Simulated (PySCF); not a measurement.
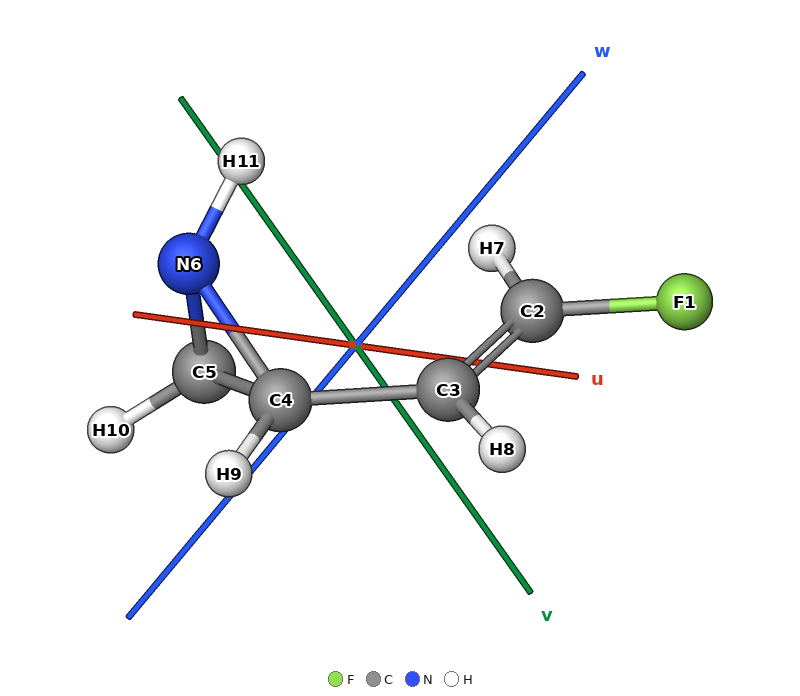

The lines u, v and w are the principal axes of the g tensor. The species is neutral and a spin doublet. The computed structure is the end point of a GFN2-xTB optimisation. No frequency run is at hand to confirm it as a minimum. Properties computed with UKS B3LYP, pcH-1 on C F H N, non-relativistic, mean-field spin-orbit, GIAO (PySCF 2.14.0).

### Along which axis does g lie farthest from the free-electron value?

Along v: the shift is 925 ppm.

Give the principal values and shifts.

```tsv
axis	g	shift (ppm)
u	2.00215	−173
v	2.00324	925
w	2.00262	302
```

Cost: the PySCF run behind this (11 atoms in its input) took 33 s (wall time) on one thread of Intel Xeon at 2.7 GHz, with a peak memory of 0.79 GiB. The host was shared with other jobs.
